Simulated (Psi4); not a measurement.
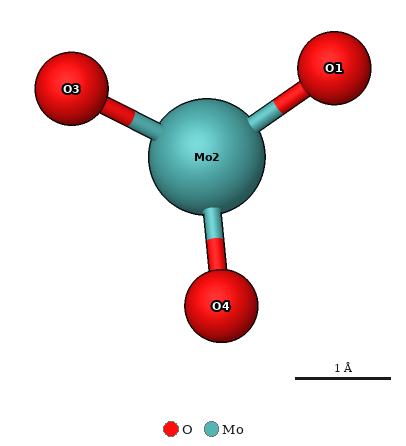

*The structure as given in the input (ball-and-stick view, seen at a tilt; atoms are numbered from 1 in the order of the input). Sticks mark near contacts.*

Bond lengths as drawn: Mo–O 1.69 Å.

# Single-point calculation of MoO3

- system: MoO3, SMILES [O]=[Mo](=[O])=[O]
- method: B3LYP/def2-TZVP, RKS, core potentials def2 (Psi4 1.11)

The geometry comes from this level: PBE0-D4/def2-TZVP.

**The input (run.py)**
```python
import psi4

psi4.set_memory(1600000000)
psi4.set_num_threads(1)
psi4.core.set_output_file('moo3.out', False)

mol = psi4.geometry("""
0 1
O     -0.968000    -0.149800     1.262500
Mo    -0.138100    -0.336500    -0.200300
O      1.507000    -0.607600     0.088800
O     -0.345200     1.033600    -1.171400
symmetry c1
""")

psi4.set_options({
    'basis': 'def2-TZVP',
    'scf_type': 'df',
})

e_tot = psi4.energy('b3lyp')
print(f'total energy {e_tot:.8f} hartree = {e_tot * 27.211386:.5f} eV')
for k, v in sorted(psi4.core.scalar_variables().items()):
    print(f'{k:45s} {v:18.10f}')
```

Hardware: 1 thread of Intel Xeon @ 2.90GHz (Ice Lake), 16 GiB of memory available, shared host.

Launch command:
```bash
python run.py
```

**What the program printed**
```
=> Loading Basis Set <=

    Name: DEF2-TZVP
    Role: ORBITAL
    Keyword: BASIS

    !!!  WARNING: ECP capability is in beta. Please check occupations closely.  !!!

         ---------------------------------------------------------
                                   SCF
                              RKS Reference
                        1 Threads,   1525 MiB Core
         ---------------------------------------------------------

  ==> Geometry <==

    Molecular point group: c1
    Full point group: C1

    Geometry (in Angstrom), charge = 0, multiplicity = 1:

       Center              X                  Y                   Z               Mass
    ------------   -----------------  -----------------  -----------------  -----------------
         O           -0.896570077920     0.045740093436     1.377195663805    15.994914619570
         MO          -0.066670077920    -0.140959906564    -0.085604336195    97.905404820000
         O            1.578429922080    -0.412059906564     0.203495663805    15.994914619570
         O           -0.273770077920     1.229140093436    -1.056704336195    15.994914619570

  Running in c1 symmetry.

  Rotational constants: A =      0.23711  B =      0.23709  C =      0.13665 [cm^-1]
  Rotational constants: A =   7108.42777  B =   7107.84231  C =   4096.80052 [MHz]
  Nuclear repulsion =  141.662163783728460

  Charge       = 0
  Multiplicity = 1
  Electrons    = 38
  Nalpha       = 19
  Nbeta        = 19

  ==> Algorithm <==

  SCF Algorithm Type is DF.
  DIIS enabled.
  MOM disabled.
  Fractional occupation disabled.
  Guess Type is SAD.
  Energy threshold   = 1.00e-06
  Density threshold  = 1.00e-06
  Integral threshold = 1.00e-12

  ==> Primary Basis <==

  Basis Set: DEF2-TZVP
    Blend: DEF2-TZVP
    Number of shells: 47
    Number of basis functions: 133
    Number of Cartesian functions: 154
    Spherical Harmonics?: true
    Max angular momentum: 3

  Core potential: DEF2-TZVP
    Number of shells: 4
    Number of ECP primitives: 14
    Number of ECP core electrons: 28
    Max angular momentum: 3

  ==> DFT Potential <==

   => LibXC <=

    Version 7.1.2

   => Composite Functional: B3LYP <=

    B3LYP Hyb-GGA Exchange-Correlation Functional

    Deriv               =              1
    GGA                 =           TRUE
    Meta                =          FALSE

    Exchange Hybrid     =           TRUE
    MP2 Hybrid          =          FALSE

   => Exchange Functionals <=

    0.0800   Slater exchange
    0.7200         Becke 88

   => Exact (HF) Exchange <=

    0.2000               HF

   => Correlation Functionals <=

    0.1900   Vosko, Wilk & Nusair (VWN5_RPA)
    0.8100   Lee, Yang & Parr

   => LibXC Density Thresholds  <==

    XC_HYB_GGA_XC_B3LYP:  1.00E-15

   => Molecular Quadrature <=

    Radial Scheme          =       TREUTLER
    Pruning Scheme         =           NONE
    Nuclear Scheme         =       TREUTLER

    Blocking Scheme        =         OCTREE
    BS radius alpha        =              1
    Pruning alpha          =              1
    Radial Points          =             75
    Spherical Points       =            302
    Total Points           =          87878
    Total Blocks           =            735
    Max Points             =            253
    Max Functions          =            129
    Weights Tolerance      =       1.00E-15

   => Loading Basis Set <=

    Name: (DEF2-TZVP AUX)
    Role: JKFIT
    Keyword: DF_BASIS_SCF

  ==> Integral Setup <==

  DFHelper Memory: AOs need 0.070 GiB; user supplied 0.871 GiB.
  SCF_SUBTYPE=INCORE selected. In-core MEM_DF algorithm will be used.
  Using in-core AOs.

  ==> MemDFJK: Density-Fitted J/K Matrices <==

    J tasked:                   Yes
    K tasked:                   Yes
    wK tasked:                   No
    Memory [MiB]:               891
    Algorithm:                 Core
    Schwarz Cutoff:           1E-12
    Mask sparsity (%):       1.9786
    Fitting Condition:        1E-10

   => Auxiliary Basis Set <=

  Basis Set: (DEF2-TZVP AUX)
    Blend: DEF2-UNIVERSAL-JKFIT
    Number of shells: 124
    Number of basis functions: 486
    Number of Cartesian functions: 663
    Spherical Harmonics?: true
    Max angular momentum: 6

  Cached 100.0% of DFT collocation blocks in 0.247 [GiB].

  Minimum eigenvalue in the overlap matrix is 2.3712111418E-03.
  Reciprocal condition number of the overlap matrix is 4.7960201665E-04.
    Using symmetric orthogonalization.

  ==> Pre-Iterations <==

  SCF Guess: Superposition of Atomic Densities via on-the-fly atomic UHF (no occupation information).

   -------------------------
    Irrep   Nso     Nmo
   -------------------------
     A        133     133
   -------------------------
    Total     133     133
   -------------------------

  ==> Iterations <==

                           Total Energy        Delta E     RMS |[F,P]|

   @DF-RKS iter SAD:  -293.20466198417915   -2.93205e+02   0.00000e+00
   @DF-RKS iter   1:  -292.67847089331264    5.26191e-01   1.41403e-02 DIIS/ADIIS
   @DF-RKS iter   2:  -278.48138317167758    1.41971e+01   4.25725e-02 DIIS/ADIIS
   @DF-RKS iter   3:  -293.63204088212865   -1.51507e+01   8.63920e-03 DIIS/ADIIS
   @DF-RKS iter   4:  -294.00486156997073   -3.72821e-01   3.05239e-03 DIIS/ADIIS
   @DF-RKS iter   5:  -294.01729648870821   -1.24349e-02   2.71598e-03 DIIS/ADIIS
   @DF-RKS iter   6:  -294.05919981558594   -4.19033e-02   1.02065e-03 DIIS/ADIIS
   @DF-RKS iter   7:  -294.06536605515282   -6.16624e-03   1.84602e-04 DIIS/ADIIS
   @DF-RKS iter   8:  -294.06551007243513   -1.44017e-04   1.14072e-04 DIIS/ADIIS
   @DF-RKS iter   9:  -294.06559912711464   -8.90547e-05   7.28931e-06 DIIS
   @DF-RKS iter  10:  -294.06559935013837   -2.23024e-07   5.79541e-06 DIIS
   @DF-RKS iter  11:  -294.06559958986520   -2.39727e-07   6.51016e-07 DIIS
  Energy and wave function converged.

  ==> Post-Iterations <==

   Electrons on quadrature grid:
      Ntotal   =   38.0000012015 ; deviation = 1.202e-06

    Orbital Energies [Eh]
    ---------------------

    Doubly Occupied:

       1A    -19.161423     2A    -19.161409     3A    -19.161402
       4A     -2.699224     5A     -1.711253     6A     -1.711241
       7A     -1.701450     8A     -0.941357     9A     -0.925400
      10A     -0.925384    11A     -0.450524    12A     -0.450519
      13A     -0.425011    14A     -0.424993    15A     -0.421043
      16A     -0.347623    17A     -0.331479    18A     -0.331474
      19A     -0.324221

    Virtual:

      20A     -0.187492    21A     -0.098872    22A     -0.098867
      23A     -0.022818    24A      0.005778    25A      0.005782
      26A      0.036490    27A      0.036493    28A      0.037440
      29A      0.111273    30A      0.204050    31A      0.229239
      32A      0.229240    33A      0.281048    34A      0.281057
      35A      0.289819    36A      0.326380    37A      0.326384
      38A      0.470341    39A      0.470349    40A      0.477798
      41A      0.528784    42A      0.528790    43A      0.533059
      44A      0.560077    45A      0.613895    46A      0.613903
      47A      0.856504    48A      0.863636    49A      0.863645
      50A      1.041534    51A      1.081819    52A      1.084147
      53A      1.084162    54A      1.133103    55A      1.139213
      56A      1.139219    57A      1.186774    58A      1.261287
      59A      1.261297    60A      1.350427    61A      1.350431
      62A      1.355529    63A      1.449716    64A      1.466607
      65A      1.466617    66A      1.599335    67A      1.599342
      68A      1.626007    69A      1.663175    70A      1.780375
      71A      1.780450    72A      1.982373    73A      2.030416
      74A      2.030442    75A      2.042764    76A      2.069187
      77A      2.069217    78A      2.256629    79A      2.256631
      80A      2.273387    81A      2.629211    82A      2.645412
      83A      2.645419    84A      2.665319    85A      2.734595
      86A      2.734624    87A      2.951546    88A      3.037928
      89A      3.037934    90A      3.606778    91A      3.964910
      92A      3.965013    93A      5.058407    94A      5.067960
      95A      5.067979    96A      5.095218    97A      5.095417
      98A      5.095455    99A      5.096489   100A      5.096561
     101A      5.099067   102A      5.113968   103A      5.113982
     104A      5.121873   105A      5.153824   106A      5.153853
     107A      5.182543   108A      5.236747   109A      5.236780
     110A      5.322275   111A      5.343397   112A      5.343464
     113A      5.533552   114A      6.176247   115A      6.179971
     116A      6.180232   117A      6.230693   118A      6.247985
     119A      6.248021   120A      6.361593   121A      6.392767
     122A      6.392841   123A      6.443534   124A      6.568154
     125A      6.568189   126A      6.803221   127A      6.880560
     128A      6.880633   129A     24.705776   130A     43.404883
     131A     43.570220   132A     43.570259   133A     84.254496

    Final Occupation by Irrep:
              A
    DOCC [    19 ]
    NA   [    19 ]
    NB   [    19 ]

  @DF-RKS Final Energy:  -294.06559958986520

   => Energetics <=

    Nuclear Repulsion Energy =            141.6621637837284595
    One-Electron Energy =                -708.7531600087122570
    Two-Electron Energy =                 300.2634422696567071
    DFT Exchange-Correlation Energy =     -27.2380456345381141
    Empirical Dispersion Energy =           0.0000000000000000
    VV10 Nonlocal Energy =                  0.0000000000000000
    Total Energy =                       -294.0655995898652009

Computation Completed

Properties will be evaluated at   0.000000,   0.000000,   0.000000 [a0]

Properties computed using the SCF density matrix

 Multipole Moments:

 ------------------------------------------------------------------------------------
     Multipole            Electronic (a.u.)      Nuclear  (a.u.)        Total (a.u.)
 ------------------------------------------------------------------------------------

 L = 1.  Multiply by 2.5417464519 to convert [e a0] to [Debye]
 Dipole X            :         -5.1397046            4.4055885           -0.7341161
 Dipole Y            :        -10.8666216            9.3146935           -1.5519281
 Dipole Z            :         -6.5993849            5.6567727           -0.9426121
 Magnitude           :                                                    1.9585517

 ------------------------------------------------------------------------------------

	total time  =          6 seconds =       0.10 minutes
```

**Standard output**
```
total energy -294.06559959 hartree = -8001.93254 eV
CURRENT ENERGY                                   -294.0655995899
CURRENT REFERENCE ENERGY                         -294.0655995899
DD SOLVATION ENERGY                                 0.0000000000
DFT FUNCTIONAL TOTAL ENERGY                      -294.0655995899
DFT TOTAL ENERGY                                 -294.0655995899
DFT VV10 ENERGY                                     0.0000000000
DFT XC ENERGY                                     -27.2380456345
GRID ELECTRONS ALPHA                               19.0000006008
GRID ELECTRONS BETA                                19.0000006008
GRID ELECTRONS TOTAL                               38.0000012015
NUCLEAR REPULSION ENERGY                          141.6621637837
ONE-ELECTRON ENERGY                              -708.7531600087
PCM POLARIZATION ENERGY                             0.0000000000
PE ENERGY                                           0.0000000000
SCF ITERATION ENERGY                             -294.0655995899
SCF ITERATIONS                                     11.0000000000
SCF TOTAL ENERGY                                 -294.0655995899
TWO-ELECTRON ENERGY                               300.2634422697
XC GRID RADIAL POINTS                              75.0000000000
XC GRID SPHERICAL POINTS                          302.0000000000
XC GRID TOTAL POINTS                            87878.0000000000
```

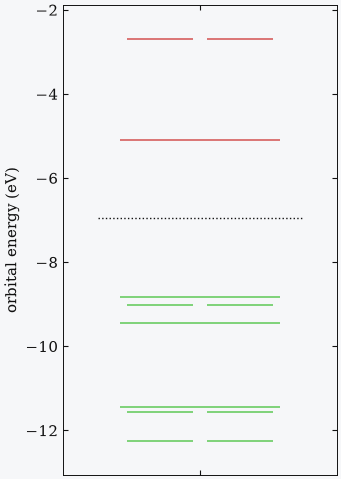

*Orbital energies near the frontier; the dotted line parts filled from empty levels, and levels within 0.02 eV of each other stand side by side.*

Highest filled −8.82 eV, lowest empty −5.10 eV, 3.72 eV apart.

**Results in brief**

```json
{"quantity": "outcome", "value": "converged"}
{"quantity": "total energy", "value": "−294.065600 hartree"}
{"quantity": "basis functions", "value": "133"}
{"quantity": "HOMO", "value": "−8.82 eV"}
{"quantity": "LUMO", "value": "−5.10 eV"}
{"quantity": "dipole moment", "value": "4.98 D"}
{"quantity": "wall time", "value": "8.7 s"}
{"quantity": "peak memory", "value": "0.53 GiB"}
```
